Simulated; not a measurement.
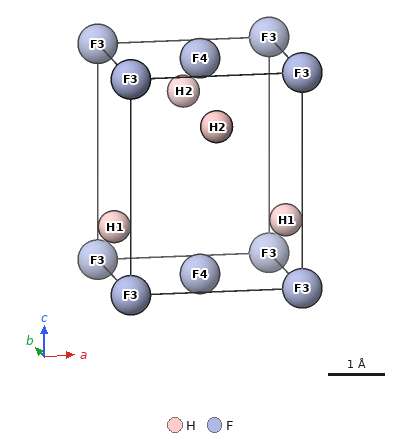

Fig. 1: The input geometry (ball-and-stick view of the cell of the calculation, seen slightly off an axis; atoms are numbered from 1 in the order of the input).

# Run report: HF, single-point calculation

System: HF (P4/nmm, 4 atoms in the cell).
Method: DFT PBE, scalar-relativistic, plane waves, PAW, spin-polarised.

The structure was made by swapping elements on the sites of another compound; it need not be a known phase. It belongs to a series of runs on one base structure; here: litharge type (P4/nmm, No. 129). Figures and captions count atoms from 1; the log counts them from 0 in places.

Input:
```yaml
crystal:
  lattice:
    - [3.1483949697, 0.0, 0.0]
    - [0.0, 3.1483949697, 0.0]
    - [0.0, 0.0, 3.9782708177]
  atoms:
    - { symbol: H, position: [0.0, 0.5, 0.2351] }
    - { symbol: H, position: [0.5, 0.0, 0.7649] }
    - { symbol: F, position: [0.0, 0.0, 0.0], spin: 1.0 }
    - { symbol: F, position: [0.5, 0.5, 0.0], spin: 1.0 }
basis:
  ecutwfc: 420
kpoints:
  mp_grid: { grid: [6, 6, 4] }
hamiltonian:
  xc: pbe
scf:
  occupations: { method: gaussian, width: 0.1 }
  lower_state_search: "off"
output:
  forces: true
  stress: true
  eigenvalues: true
  populations: true
magnetization:
  spin_polarized: true
```

Hardware: 1 thread of Arm Neoverse V1, 24 GiB of memory available, shared host.

Launch command:
```bash
dft run input.yaml --threads 1 --pin off --max-ram 2560MiB --backend cpu --events-out ev --progress --plain --runs-dir out
```

The program's output:
```
Engine: dft, aarch64-unknown-linux-gnu
Pseudopotentials: kind: paw
Pseudopotential: H, paw, valence charge 1, recommended cutoff 420 eV (normal), H.paw
Pseudopotential: F, paw, valence charge 7, recommended cutoff 420 eV (normal), F.paw
Functional definition: PBE
  parameter kappa = 0.804
  parameter beta = 0.06672455060314922
  exchange = pbe_x(kappa = kappa, mu = beta*pi^2/3)
  correlation = pbe_c(beta = beta)
Crystal: 4 atoms, lattice volume = 39.434 Å³
Basis set: ecut = 420 eV, 797 PW (Γ), exchange–correlation on 48×48×54 points (8 copies of the dense FFT grid, shifted against one another)
Bands: 13, of which v1, the nominal top of the filled ones, is band 8 counted from 1 (7 counted from 0)
Symmetry: 16 space group operations
Space group: P4/nmm (ITA 129), of the structure as read, at distance tolerance 3.4e-5 Å
Magnetic group: BNS 129.411 (UNI 1071), of the structure as read, at distance tolerance 3.4e-5 Å
k-points: 30 of 144
Non-local potential: H, projectors of the file, l = 0: 2, l = 1: 1
Non-local potential: F, projectors of the file, l = 0: 2, l = 1: 2, l = 2: 1
PAW form: soft (Blöchl's): semilocal exchange-correlation on the pseudo side does not see the compensation charge
PAW one-centre angular grid: H, 110 points (default); XC on 64 Gauss nodes
PAW one-centre angular grid: F, 110 points (default); XC on 64 Gauss nodes
Starting moments: Σ|m| = 2 μB on 2 of 4 sites
Initial wavefunctions: pseudopotential atomic-orbital guess
Functional: x = pbe(κ = 0.804, μ = 0.2195149727645171), c = pbe(β = 0.06672455060314922)
SCF iter   1: F=—  HF=-1642.083332 eV  |F-HF|=—  |Δ(HF+E_count)|=         —  Δρ=1.22e-1 (↑4.59e-2 ↓1.22e-1)  dr2=4.23e0  dr2_m=2.05e0  M=0.000 μB ∫|m|=0.369 μB  β_m=0.30  ethr=3.10e-3  ⟨swp⟩=4.7  Hψ=3693  notcnv=0
preconditioner: auto → none  [insulator: Δε(μ)=0.375 eV  Ē_g=17.673 eV  σ=0.100 eV  W_gap=0.99  n_scr=6 (ndim 8)  ℏωp=23.7 eV  f_vac=0.180  D(μ)=0.01/eV (n_scr^D=0)  ε∞_Penn≈2.8]
SCF iter   2: F=—  HF=-1641.471654 eV  |F-HF|=—  |Δ(HF+E_count)|=   6.12e-1  Δρ=6.04e-2 (↑6.04e-2 ↓3.81e-2)  dr2=1.70e-1  dr2_m=8.37e-1  M=0.129 μB ∫|m|=0.438 μB  β_m=0.30  ethr=3.10e-3  ⟨swp⟩=2.1  Hψ=1968  notcnv=0  defer=58
SCF iter   3: F=—  HF=-1641.583201 eV  |F-HF|=—  |Δ(HF+E_count)|=   1.12e-1  Δρ=3.95e-2 (↑3.95e-2 ↓3.76e-2)  dr2=6.52e-2  dr2_m=5.15e-1  M=0.069 μB ∫|m|=0.353 μB  β_m=0.30  ethr=1.06e-3  ⟨swp⟩=2.5  Hψ=1295  notcnv=0  defer=55
SCF iter   4: F=—  HF=-1641.661666 eV  |F-HF|=—  |Δ(HF+E_count)|=   7.85e-2  Δρ=2.97e-2 (↑2.97e-2 ↓2.55e-2)  dr2=1.75e-2  dr2_m=2.74e-1  M=0.069 μB ∫|m|=0.318 μB  β_m=0.30  ethr=4.07e-4  ⟨swp⟩=2.9  Hψ=1337  notcnv=0  defer=55
SCF iter   5: F=—  HF=-1641.700351 eV  |F-HF|=—  |Δ(HF+E_count)|=   3.87e-2  Δρ=2.31e-2 (↑2.09e-2 ↓2.31e-2)  dr2=2.56e-3  dr2_m=1.75e-1  M=0.029 μB ∫|m|=0.264 μB  β_m=0.30  ethr=1.09e-4  ⟨swp⟩=1.7  Hψ=1027  notcnv=0  defer=53
SCF iter   6: F=—  HF=-1641.725578 eV  |F-HF|=—  |Δ(HF+E_count)|=   2.52e-2  Δρ=1.70e-2 (↑1.70e-2 ↓1.59e-2)  dr2=8.55e-4  dr2_m=9.82e-2  M=0.026 μB ∫|m|=0.234 μB  β_m=0.30  ethr=1.60e-5  ⟨swp⟩=1.5  Hψ=1112  notcnv=0  defer=53
Mixer restart at iter 6: flushing history
spin-set hold released at iteration 6 (site moments contracting): the magnetisation degrees of freedom join the quasi-Newton model from the next iteration; the mixer history was flushed
SCF iter   7: F=—  HF=-1641.739370 eV  |F-HF|=—  |Δ(HF+E_count)|=   1.38e-2  Δρ=1.32e-2 (↑1.23e-2 ↓1.32e-2)  dr2=2.86e-4  dr2_m=5.84e-2  M=0.017 μB ∫|m|=0.205 μB  β_m=0.65  ethr=5.34e-6  ⟨swp⟩=1.5  Hψ=1022  notcnv=0  defer=53
SCF iter   8: F=—  HF=-1641.771872 eV  |F-HF|=—  |Δ(HF+E_count)|=   3.25e-2  Δρ=8.25e-3 (↑8.25e-3 ↓6.11e-3)  dr2=6.74e-2  dr2_m=5.23e-4  M=0.014 μB ∫|m|=0.108 μB  β_m=0.45  ethr=1.79e-6  ⟨swp⟩=2.5  Hψ=1539  notcnv=0  defer=53
SCF iter   9: F=—  HF=-1641.758954 eV  |F-HF|=—  |Δ(HF+E_count)|=   1.29e-2  Δρ=1.19e-3 (↑1.19e-3 ↓1.11e-3)  dr2=1.43e-5  dr2_m=4.73e-4  M=0.004 μB ∫|m|=0.087 μB  β_m=0.73  ethr=1.79e-6  ⟨swp⟩=2.7  Hψ=1752  notcnv=0  defer=53
SCF iter  10: F=—  HF=-1641.760049 eV  |F-HF|=—  |Δ(HF+E_count)|=   1.10e-3  Δρ=9.53e-4 (↑7.23e-4 ↓9.53e-4)  dr2=2.31e-5  dr2_m=2.53e-4  M=0.004 μB ∫|m|=0.062 μB  β_m=0.86  ethr=8.91e-8  ⟨swp⟩=2.0  Hψ=1300  notcnv=0  defer=53
SCF iter  11: F=—  HF=-1641.760912 eV  |F-HF|=—  |Δ(HF+E_count)|=   8.63e-4  Δρ=3.20e-4 (↑3.20e-4 ↓1.56e-4)  dr2=1.12e-5  dr2_m=2.01e-5  M=0.002 μB ∫|m|=0.015 μB  β_m=0.93  ethr=8.91e-8  ⟨swp⟩=2.6  Hψ=1358  notcnv=0  defer=53
SCF iter  12: F=—  HF=-1641.760932 eV  |F-HF|=—  |Δ(HF+E_count)|=   2.05e-5  Δρ=2.84e-5 (↑2.11e-5 ↓2.84e-5)  dr2=4.87e-8  dr2_m=2.07e-7  M=-0.000 μB ∫|m|=0.000 μB  β_m=0.97  ethr=6.99e-8  ⟨swp⟩=2.0  Hψ=1159  notcnv=0  defer=53
iter 13 did not close the SCF: its close was put off for a magnetic moment that had not settled (scf_convergence_deferred on its scf_iter line)
SCF iter  13: F=-1641.760933 eV  HF=-1641.760933 eV  |F-HF|=4.51e-9  |Δ(HF+E_count)|=   8.51e-8  Δρ=8.14e-6 (↑8.14e-6 ↓2.39e-6)  dr2=9.11e-9  dr2_m=9.00e-9  M=-0.000 μB ∫|m|=0.000 μB  β_m=0.94  ethr=3.04e-10  ⟨swp⟩=7.7  Hψ=3571  notcnv=0
iter 14 did not close the SCF: its close was put off for a magnetic moment that had not settled (scf_convergence_deferred on its scf_iter line)
SCF iter  14: F=-1641.760933 eV  HF=-1641.760933 eV  |F-HF|=1.77e-10  |Δ(HF+E_count)|=   6.58e-9  Δρ=8.94e-7 (↑8.94e-7 ↓3.64e-7)  dr2=3.54e-10  dr2_m=9.50e-11  M=-0.000 μB ∫|m|=0.000 μB  β_m=0.87  ethr=5.69e-11  ⟨swp⟩=1.2  Hψ=2087  notcnv=0
SCF iter  15: F=-1641.760933 eV  HF=-1641.760933 eV  |F-HF|=1.05e-11  |Δ(HF+E_count)|=  4.37e-11  Δρ=1.46e-7 (↑1.46e-7 ↓7.19e-8)  dr2=1.38e-11  dr2_m=1.03e-12  M=-0.000 μB ∫|m|=0.000 μB  ethr=2.21e-12  ⟨swp⟩=1.0  Hψ=2065  notcnv=0
WARN: the starting moments were not kept: the SCF closed with an absolute magnetisation of 5.2e-7 μB, where they sum to 2 μB in size (2 sites). That is at most 0.1 of that sum. Measured as dr2_m measures the in/out step, that magnetisation stands 2.1e-13 eV from none, at or under the dr2_threshold of 1.0e-7 eV: it is no larger than a step whose dr2_m would equal this threshold. The system may hold no moment; this SCF shows only that its start led to no more than that. To try another start: raise the starting moments (crystal.atoms[].spin, magnetization.per_species, magnetization.initial_magnetization, or on a non-collinear deck that types none of these the spinor_matrix: blocks that start its atoms; where the total moment is fixed, keep their sum and leave initial_magnetization as it is; typed ones take the place of any that the run laid by itself, positive ones on a crystal's lanthanoids without a Hubbard term where scf.initial_density.shell_occupations: [] is typed) or, if the notice of its spin-set hold's release reads "site moments contracting" or "site moments show no strong build", lengthen the hold (scf.mixing.spin_hold: { on: { confirm: 4 } }). Each may lead to a state that holds a moment. A second SCF, from the converged charge density, with the starting moments and any scf.initial_density.shell_occupations laid on it anew, would have followed, and was not run: the deck does not ask for one (magnetization.retry_lost_moments is false, the default). To let it run, set magnetization.retry_lost_moments: true and run the deck again, where that key's refused combinations let it; where memory then withholds it, that run's warning says so.
SCF 1 converged in 15 iterations: F = -1641.760933 eV  dr2 = 1.38e-11
  greatest PAW one-centre occupation: 0.939 electrons in one spin orbital (limit 2), on the F atom at site 3 (counted from 0), in its partial waves of l = 0
```

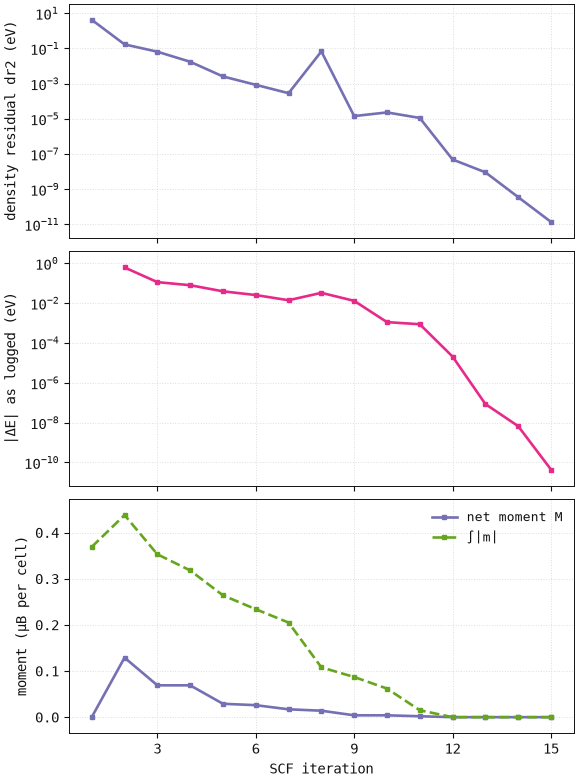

Fig. 2: Convergence of the self-consistent field: density residual dr2, size of the energy change and magnetic moment against the SCF iteration. The residual comes down, with one marked jump up, by a factor of about 250, at step 8. The net moment starts and ends at 0.0 μB per cell, and ∫|m| falls to zero.

```
SCF converged after 15 iterations
Magnetization: -0.0000 μB (8.0000 up, 8.0000 down)
Absolute magnetization: 0.0000 μB (∫|ρ↑−ρ↓|, with the PAW one-centre terms)
Spin contamination: 0.0000 ħ² per cell (⟨S²⟩ above its minimum at these occupations)
Per-site moments (μB) at R_I (Å): [(-2.8541263042856573e-8, 0.7553220642471347), (-2.854126304849469e-8, 0.7553220642471347), (-1.7697344106608627e-7, 0.7553220642471347), (-1.769734410790825e-7, 0.7553220642471347)]
Free energy (F): -1641.760933 eV
Harris-Foulkes:  -1641.760933 eV  (|F-HF|=1.05e-11)
Internal energy: -1641.758504 eV  (E = F + TS)
E sigma→0 (E₀):  -1641.759718 eV
Entropy (-TS):   -0.002428 eV (-0.607 meV/atom)
Fermi energy:    -0.568036 eV
--- Per-component energies (eV) ---
  E_band       = -130.703675
  E_kinetic    = 425.283605
  E_local      = -1551.511785  (includes V_loc(G=0)·N_el)
  E_nonlocal   = 148.727605
  E_hartree    = 598.949280
  E_xc         = -172.003555
  E_vxc        = -220.614352  (∫ρ·V_xc dr)
  E_paw        = -399.747134  (= ΣΔE_a)
  E_vpaw       = -130.490129  (= ΣTr[D̂ρ^β])
  E_aug_tail   = 0.002984  (compensation charges beyond the density's cutoff)
  E_ewald      = -691.459504
  E_smearing   = -0.002428  (= −TS)
  E_closure    = 0.000000  (closes the sum)
  Σ components = -1641.760933   (vs F -1641.760933, Δ=0.00e0)
--- Forces (eV/Å), atoms counted from 1 ---
  atom   1  H      0.00000000     0.00000000    -3.30612884
  atom   2  H      0.00000000     0.00000000     3.30612884
  atom   3  F      0.00000000     0.00000000     0.00000000
  atom   4  F      0.00000000     0.00000000     0.00000000
  max |Σ_I F_I| component: 0.00e0 eV/Å
--- Stress (GPa, compression-positive) ---
        5.984751       0.000000       0.000000
        0.000000       5.984751       0.000000
        0.000000       0.000000     -26.981757
  P = ⅓ Tr σ = -5.0041 GPa (-50.041 kbar)
--- Band table (eV; the first three rows and the last of 60) ---
  k-point 0 ↑: bands = ["-23.1032", "-20.7447", "-5.5255", "-4.4934", "-4.4934", "-2.3662", "-1.4572", "-1.1188", "-1.1188", "2.5217", "10.1248", "14.5245", "17.0215"]
  k-point 1 ↑: bands = ["-23.0930", "-20.7426", "-5.9879", "-4.4815", "-4.4815", "-2.4043", "-1.1173", "-1.1173", "-0.4903", "2.3100", "9.2869", "14.8062", "16.0526"]
  k-point 2 ↑: bands = ["-23.0828", "-20.7404", "-6.3505", "-4.4700", "-4.4700", "-2.4422", "-1.1161", "-1.1161", "0.7882", "1.6941", "8.6329", "14.2273", "15.4368"]
  k-point 29 ↓: bands = ["-21.7680", "-21.7680", "-6.7636", "-6.7636", "-3.4537", "-3.4537", "-0.6398", "-0.6398", "1.7677", "1.7677", "11.8695", "11.8695", "13.3287"]
--- Löwdin populations: 4 sites ---
  site symbol       q [e]    m [muB]
     0      H      0.5952    -0.0000
     1      H      0.5952    -0.0000
     2      F      7.3798    -0.0000
     3      F      7.3798    -0.0000
  spilling = 0.003123 (of n_electrons = 16.000000)
```

File populations.tsv:
```
# site	symbol	l	j	q_up	q_dn
# orbitals = lowdin
# n_electrons = 16.000000
# spilling = 0.003123
0	H	0_1S	-	0.297606	0.297606
1	H	0_1S	-	0.297606	0.297606
2	F	0_2S	-	0.985394	0.985394
2	F	1_2P	-	2.704508	2.704508
3	F	0_2S	-	0.985394	0.985394
3	F	1_2P	-	2.704508	2.704508
```

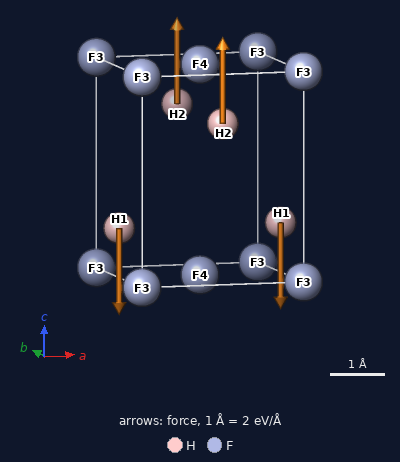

Fig. 3: Forces on the atoms as orange arrows (ball-and-stick view of the cell of the calculation, seen slightly off an axis; atoms are numbered from 1 in the order of the input). The largest act on H1, H2 (3.31 eV/Å). The geometry is not a stationary point of this energy.

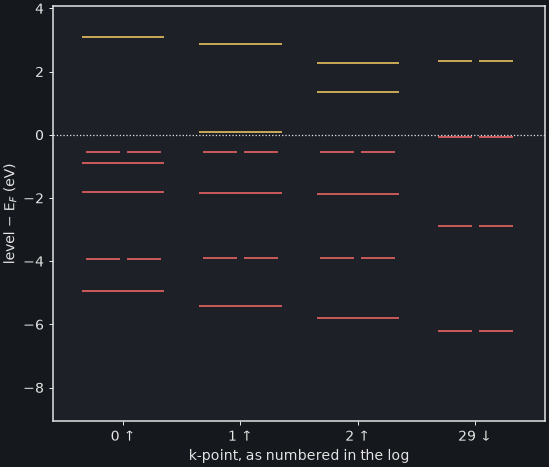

Fig. 4: Kohn–Sham levels near the Fermi level (dotted) at the few k-points that the log prints; levels within 0.02 eV of each other stand side by side. The system is metallic on the full mesh.

Key numbers:

- outcome: converged
- space group (tolerance 0.01 Å): P4/nmm (129)
- electrons treated: 16
- free energy: −1641.7609 eV
- Fermi energy: −0.568 eV
- gap on the k-point mesh: none (metallic)
- net moment of the cell: 0.00 μB
- integrated absolute moment: 0.00 μB
- pressure: −5.00 GPa
- largest force (length of the vector): 3.306 eV/Å
- wall time: 3.8 s
- peak memory: 0.27 GiB

The program warns: some starting moments were not kept.
